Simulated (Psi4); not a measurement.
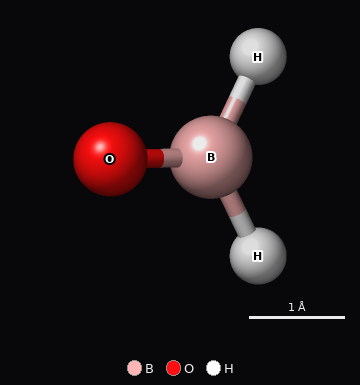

Figure 1. The starting structure (ball-and-stick view, seen at a tilt). Bond lengths as drawn: B–H 1.21 Å and B–O 1.28 Å.

**Molecular dynamics of BH$_{2}$O (part 1 of 2)**

The run: molecular dynamics of BH$_{2}$O, multiplicity 2, SMILES B[O]. Method and program: r2SCAN/6-31G*, UKS, dispersion D4 (Psi4 1.11).

The geometry comes from this level: PBE0-D4/def2-TZVP.

What the program printed:
```
gradient() will perform analytic gradient computation.

   => Loading Basis Set <=

    Name: 6-31G*
    Role: ORBITAL
    Keyword: BASIS

   => R2SCAN-D4(BJ,EEQ)ATM: Empirical Dispersion <=

        a1 =       0.515592
        a2 =       5.773429
       alp =      16.000000
        s6 =       1.000000
        s8 =       0.601875
        s9 =       1.000000
        ga =       3.000000
        gc =       2.000000
        wf =       6.000000

         ---------------------------------------------------------
                                   SCF
                              UKS Reference
                        1 Threads,   1525 MiB Core
         ---------------------------------------------------------

  ==> Geometry <==

    Molecular point group: c1
    Full point group: C1

    Geometry (in Angstrom), charge = 0, multiplicity = 2:

       Center              X                  Y                   Z               Mass
    ------------   -----------------  -----------------  -----------------  -----------------
         B           -0.513498984112     0.183306825893    -0.350828137069    11.009305360000
         O            0.492642299301    -0.175862866551     0.332947697543    15.994914619570
         H           -1.631570806400    -0.332740742298    -0.322793472271     1.007825032230
         H           -0.577646394970     1.121400171246    -1.128942551660     1.007825032230

  Running in c1 symmetry.

  Rotational constants: A =      8.62990  B =      1.15366  C =      1.01769 [cm^-1]
  Rotational constants: A = 258717.85758  B =  34585.80840  C =  30509.43773 [MHz]
  Nuclear repulsion =   25.071988907360264

  Charge       = 0
  Multiplicity = 2
  Electrons    = 15
  Nalpha       = 8
  Nbeta        = 7

  ==> Algorithm <==

  SCF Algorithm Type is DF.
  DIIS enabled.
  MOM disabled.
  Fractional occupation disabled.
  Guess Type is SAD.
  Energy threshold   = 1.00e-08
  Density threshold  = 1.00e-08
  Integral threshold = 1.00e-12

  ==> Primary Basis <==

  Basis Set: 6-31G*
    Blend: 6-31G*
    Number of shells: 16
    Number of basis functions: 34
    Number of Cartesian functions: 34
    Spherical Harmonics?: false
    Max angular momentum: 2

  ==> DFT Potential <==

   => LibXC <=

    Version 7.1.2

   => Composite Functional: R2SCAN-D4BJEEQATM <=

    r2SCAN Meta-GGA XC Functional  (0.1021/acs.jpclett.0c02405)

    Deriv               =              1
    GGA                 =           TRUE
    Meta                =           TRUE

    Exchange Hybrid     =          FALSE
    MP2 Hybrid          =          FALSE

   => Exchange Functionals <=

    1.0000   XC_MGGA_X_R2SCAN

   => Correlation Functionals <=

    1.0000   XC_MGGA_C_R2SCAN

   => LibXC Density Thresholds  <==

    XC_MGGA_C_R2SCAN:  1.00E-15
    XC_MGGA_X_R2SCAN:  1.00E-11

   => Molecular Quadrature <=

    Radial Scheme          =       TREUTLER
    Pruning Scheme         =           NONE
    Nuclear Scheme         =       TREUTLER

    Blocking Scheme        =         OCTREE
    BS radius alpha        =              1
    Pruning alpha          =              1
    Radial Points          =             75
    Spherical Points       =            302
    Total Points           =          86807
    Total Blocks           =            700
    Max Points             =            256
    Max Functions          =             34
    Weights Tolerance      =       1.00E-15

   => Loading Basis Set <=

    Name: (6-31G* AUX)
    Role: JKFIT
    Keyword: DF_BASIS_SCF

  ==> Integral Setup <==

  DFHelper Memory: AOs need 0.002 GiB; user supplied 0.913 GiB.
  SCF_SUBTYPE=INCORE selected. In-core MEM_DF algorithm will be used.
  Using in-core AOs.

  ==> MemDFJK: Density-Fitted J/K Matrices <==

    J tasked:                   Yes
    K tasked:                    No
    wK tasked:                   No
    Memory [MiB]:               934
    Algorithm:                 Core
    Schwarz Cutoff:           1E-12
    Mask sparsity (%):       0.0000
    Fitting Condition:        1E-10

   => Auxiliary Basis Set <=

  Basis Set: (6-31G* AUX)
    Blend: CC-PVDZ-JKFIT
    Number of shells: 66
    Number of basis functions: 212
    Number of Cartesian functions: 212
    Spherical Harmonics?: false
    Max angular momentum: 3

  Cached 100.0% of DFT collocation blocks in 0.205 [GiB].

  Minimum eigenvalue in the overlap matrix is 1.2423516892E-02.
  Reciprocal condition number of the overlap matrix is 2.1958489296E-03.
    Using symmetric orthogonalization.

  ==> Pre-Iterations <==

  SCF Guess: Superposition of Atomic Densities via on-the-fly atomic UHF (no occupation information).

   -------------------------
    Irrep   Nso     Nmo
   -------------------------
     A         34      34
   -------------------------
    Total      34      34
   -------------------------

  ==> Iterations <==

                           Total Energy        Delta E     RMS |[F,P]|

   @DF-UKS iter SAD:  -100.65901075897631   -1.00659e+02   0.00000e+00
   @DF-UKS iter   1:  -101.03523515682940   -3.76224e-01   1.67137e-02 DIIS/ADIIS
   @DF-UKS iter   2:  -100.19822073293864    8.37014e-01   4.08882e-02 DIIS/ADIIS
   @DF-UKS iter   3:  -101.17255777777476   -9.74337e-01   4.43559e-03 DIIS/ADIIS
   @DF-UKS iter   4:  -101.18170852941616   -9.15075e-03   1.58194e-03 DIIS/ADIIS
   @DF-UKS iter   5:  -101.18298451053754   -1.27598e-03   6.18146e-04 DIIS/ADIIS
   @DF-UKS iter   6:  -101.18321999285048   -2.35482e-04   1.60201e-04 DIIS/ADIIS
   @DF-UKS iter   7:  -101.18324079211118   -2.07993e-05   2.76403e-05 DIIS
   @DF-UKS iter   8:  -101.18324195283608   -1.16072e-06   4.04225e-06 DIIS
   @DF-UKS iter   9:  -101.18324199538444   -4.25484e-08   1.06527e-06 DIIS
   @DF-UKS iter  10:  -101.18324199689751   -1.51307e-09   3.28653e-07 DIIS
   @DF-UKS iter  11:  -101.18324199703807   -1.40560e-10   1.27472e-07 DIIS
   @DF-UKS iter  12:  -101.18324199704880   -1.07292e-11   2.56580e-08 DIIS
   @DF-UKS iter  13:  -101.18324199704939   -5.96856e-13   5.79735e-09 DIIS
  Energy and wave function converged.

  ==> Post-Iterations <==

   Electrons on quadrature grid:
      Nalpha   =    7.9999987916 ; deviation = -1.208e-06
      Nbeta    =    6.9999995884 ; deviation = -4.116e-07
      Ntotal   =   14.9999983800 ; deviation = -1.620e-06

   @Spin Contamination Metric:   1.155454445E-02
   @S^2 Expected:                7.500000000E-01
   @S^2 Observed:                7.615545444E-01
   @S   Expected:                5.000000000E-01
   @S   Observed:                5.000000000E-01

    Orbital Energies [Eh]
    ---------------------

    Alpha Occupied:

       1A    -19.034142     2A     -6.659762     3A     -0.986500
       4A     -0.485894     5A     -0.417105     6A     -0.392342
       7A     -0.347897     8A     -0.286864

    Alpha Virtual:

       9A     -0.019525    10A      0.130993    11A      0.166667
      12A      0.210904    13A      0.398880    14A      0.440321
      15A      0.451542    16A      0.667916    17A      0.805286
      18A      0.835866    19A      0.893360    20A      0.946167
      21A      1.034328    22A      1.192165    23A      1.281712
      24A      1.306432    25A      1.439186    26A      1.613672
      27A      1.811233    28A      1.862450    29A      1.887354
      30A      2.361172    31A      2.467153    32A      2.925010
      33A      3.489243    34A      3.729333

    Beta Occupied:

       1A    -19.012620     2A     -6.661684     3A     -0.936540
       4A     -0.466342     5A     -0.370528     6A     -0.358167
       7A     -0.331125

    Beta Virtual:

       8A     -0.193989     9A     -0.020664    10A      0.152416
      11A      0.180098    12A      0.243866    13A      0.415550
      14A      0.445122    15A      0.468383    16A      0.675316
      17A      0.846109    18A      0.852871    19A      0.943280
      20A      0.960555    21A      1.124160    22A      1.199641
      23A      1.284849    24A      1.338964    25A      1.465941
      26A      1.663006    27A      1.862638    28A      1.888583
      29A      1.942714    30A      2.371621    31A      2.514772
      32A      2.948890    33A      3.511680    34A      3.773442

    Final Occupation by Irrep:
              A
    DOCC [     7 ]
    SOCC [     1 ]
    NA   [     8 ]
    NB   [     7 ]

  @DF-UKS Final Energy:  -101.18324199704939

   => Energetics <=

    Nuclear Repulsion Energy =             25.0719889073602644
    One-Electron Energy =                -187.1144736054726536
    Two-Electron Energy =                  74.1263511848925845
    DFT Exchange-Correlation Energy =     -13.2669057799859562
    Empirical Dispersion Energy =          -0.0002027038436235
    VV10 Nonlocal Energy =                  0.0000000000000000
    Total Energy =                       -101.1832419970493930

  UHF NO Occupations:
  HONO-2 :    6  A 1.9987603
  HONO-1 :    7  A 1.9970563
  HONO-0 :    8  A 1.0000000
  LUNO+0 :    9  A 0.0029437
  LUNO+1 :   10  A 0.0012397
  LUNO+2 :   11  A 0.0010520
  LUNO+3 :   12  A 0.0004216

Computation Completed

Properties will be evaluated at   0.000000,   0.000000,   0.000000 [a0]

Properties computed using the SCF density matrix

 Multipole Moments:

 ------------------------------------------------------------------------------------
     Multipole            Electronic (a.u.)      Nuclear  (a.u.)        Total (a.u.)
 ------------------------------------------------------------------------------------

 L = 1.  Multiply by 2.5417464519 to convert [e a0] to [Debye]
 Dipole X            :          1.0973213           -1.5790055           -0.4816842
 Dipole Y            :         -0.3921823            0.5636876            0.1715053
 Dipole Z            :          0.6929571           -1.0247893           -0.3318322
 Magnitude           :                                                    0.6095460

 ------------------------------------------------------------------------------------

	total time  =          3 seconds =       0.05 minutes

         ------------------------------------------------------------
                                   SCF GRAD
         ------------------------------------------------------------

  ==> Geometry <==

    Molecular point group: c1
    Full point group: C1

    Geometry (in Angstrom), charge = 0, multiplicity = 2:

       Center              X                  Y                   Z               Mass
    ------------   -----------------  -----------------  -----------------  -----------------
         B           -0.513498984112     0.183306825893    -0.350828137069    11.009305360000
         O            0.492642299301    -0.175862866551     0.332947697543    15.994914619570
         H           -1.631570806400    -0.332740742298    -0.322793472271     1.007825032230
         H           -0.577646394970     1.121400171246    -1.128942551660     1.007825032230

  Nuclear repulsion =   25.071988907360264

  ==> Basis Set <==

  Basis Set: 6-31G*
    Blend: 6-31G*
    Number of shells: 16
    Number of basis functions: 34
    Number of Cartesian functions: 34
    Spherical Harmonics?: false
    Max angular momentum: 2

  ==> DFJKGrad: Density-Fitted SCF Gradients <==

    Gradient:                    1
    J tasked:                  Yes
    K tasked:                   No
    wK tasked:                  No
    Integrals threads:           1
    Memory [MiB]:             1144
    Schwarz Cutoff:          1E-12
    Fitting Condition:       1E-10

   => Auxiliary Basis Set <=

  Basis Set: (6-31G* AUX)
    Blend: CC-PVDZ-JKFIT
    Number of shells: 66
    Number of basis functions: 212
    Number of Cartesian functions: 212
    Spherical Harmonics?: false
    Max angular momentum: 3

  ==> DFT Potential <==

   => LibXC <=

    Version 7.1.2

   => Composite Functional: R2SCAN-D4BJEEQATM <=

    r2SCAN Meta-GGA XC Functional  (0.1021/acs.jpclett.0c02405)

    Deriv               =              1
    GGA                 =           TRUE
    Meta                =           TRUE

    Exchange Hybrid     =          FALSE
    MP2 Hybrid          =          FALSE

   => Exchange Functionals <=

    1.0000   XC_MGGA_X_R2SCAN

   => Correlation Functionals <=

    1.0000   XC_MGGA_C_R2SCAN

   => LibXC Density Thresholds  <==

    XC_MGGA_C_R2SCAN:  1.00E-15
    XC_MGGA_X_R2SCAN:  1.00E-11

   => Molecular Quadrature <=

    Radial Scheme          =       TREUTLER
    Pruning Scheme         =           NONE
    Nuclear Scheme         =       TREUTLER

    Blocking Scheme        =         OCTREE
    BS radius alpha        =              1
    Pruning alpha          =              1
    Radial Points          =             75
    Spherical Points       =            302
    Total Points           =          86807
    Total Blocks           =            700
    Max Points             =            256
    Max Functions          =             34
    Weights Tolerance      =       1.00E-15

  -Total Gradient:
     Atom            X                  Y                   Z
    ------   -----------------  -----------------  -----------------
       1        0.017112088453    -0.004316121256     0.007057823140
       2       -0.004058301263     0.001756897050    -0.002048495095
       3       -0.005098724915     0.004272764197    -0.004399934718
       4       -0.007442186960    -0.001868233214    -0.000249370548

	total time  =          1 seconds =       0.02 minutes
```

Standard output:
```
step   0  Epot   -2753.390071  Ekin  0.067445  Etot   -2753.322627 eV  T   130.4 K
step   1  Epot   -2753.383028  Ekin  0.060636  Etot   -2753.322392 eV  T   117.3 K
step   2  Epot   -2753.371847  Ekin  0.049729  Etot   -2753.322118 eV  T    96.2 K
step   3  Epot   -2753.359293  Ekin  0.037403  Etot   -2753.321890 eV  T    72.3 K
step   4  Epot   -2753.347736  Ekin  0.025988  Etot   -2753.321748 eV  T    50.3 K
step   5  Epot   -2753.338575  Ekin  0.016902  Etot   -2753.321673 eV  T    32.7 K
step   6  Epot   -2753.332485  Ekin  0.010853  Etot   -2753.321631 eV  T    21.0 K
step   7  Epot   -2753.329910  Ekin  0.008294  Etot   -2753.321616 eV  T    16.0 K
step   8  Epot   -2753.331188  Ekin  0.009542  Etot   -2753.321646 eV  T    18.5 K
step   9  Epot   -2753.336272  Ekin  0.014530  Etot   -2753.321741 eV  T    28.1 K
step  10  Epot   -2753.344403  Ekin  0.022499  Etot   -2753.321904 eV  T    43.5 K
step  11  Epot   -2753.354059  Ekin  0.031950  Etot   -2753.322109 eV  T    61.8 K
step  12  Epot   -2753.363318  Ekin  0.041013  Etot   -2753.322305 eV  T    79.3 K
step  13  Epot   -2753.370553  Ekin  0.048110  Etot   -2753.322444 eV  T    93.0 K
step  14  Epot   -2753.375069  Ekin  0.052562  Etot   -2753.322507 eV  T   101.7 K
step  15  Epot   -2753.377208  Ekin  0.054680  Etot   -2753.322528 eV  T   105.8 K
step  16  Epot   -2753.377708  Ekin  0.055147  Etot   -2753.322561 eV  T   106.7 K
step  17  Epot   -2753.376836  Ekin  0.054220  Etot   -2753.322616 eV  T   104.9 K
step  18  Epot   -2753.374176  Ekin  0.051528  Etot   -2753.322648 eV  T    99.7 K
```

Cost: the Psi4 run behind this (4 atoms in its input) took 1.9 min on one thread of Intel Xeon 6975P-C (Granite Rapids). The host was shared, so the time is rough.
